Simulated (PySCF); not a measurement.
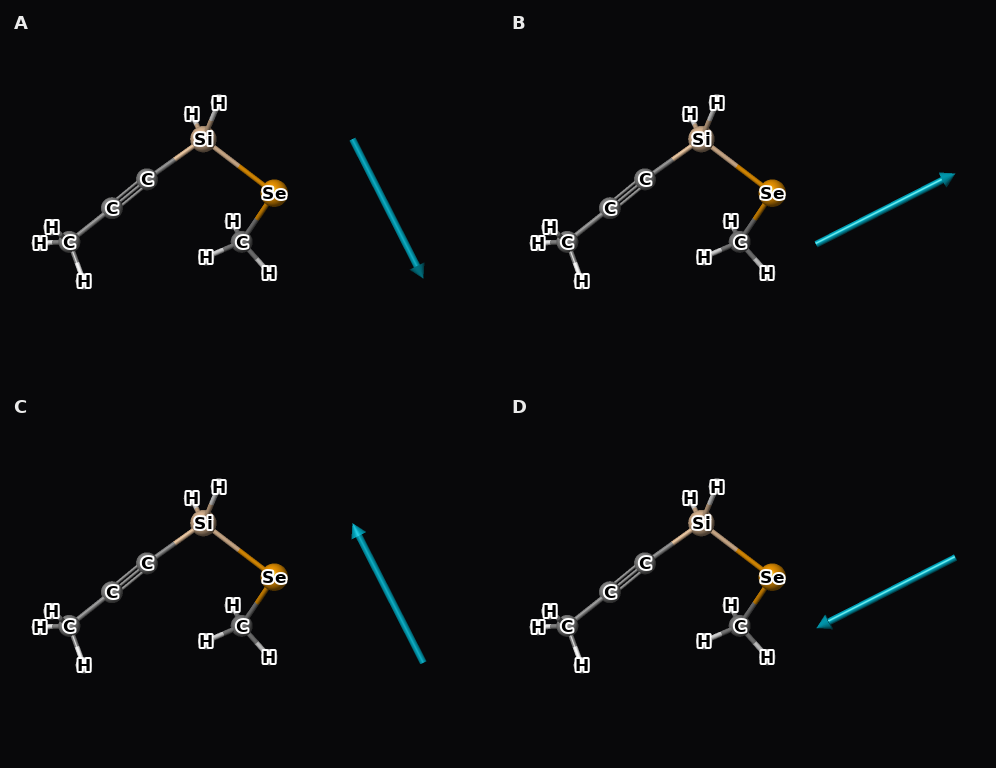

The same molecule four times, each with an arrow. The computed structure is the end point of a GFN2-xTB optimisation. No frequency run is at hand to confirm it as a minimum. Properties computed with ωB97X-D/def2-SVPD, gas phase (PySCF 2.14.0).

> Which arrow points along the dipole moment, from the negative to the positive end?

D. The dipole moment is 2.76 D.

The geometry is semi-empirical. Around Se, Si such bond lengths and angles can be off by a tenth of an ångström or more and by several degrees, and values that hang on the shape move with them.

Time and hardware: the TDDFT wB97X-D/def2-SVPD run behind this (14 atoms in its input) took 45 s (wall time) on one thread of Arm Neoverse V2, with a peak memory of 0.88 GiB. The host was shared with other jobs, which can slow a run.
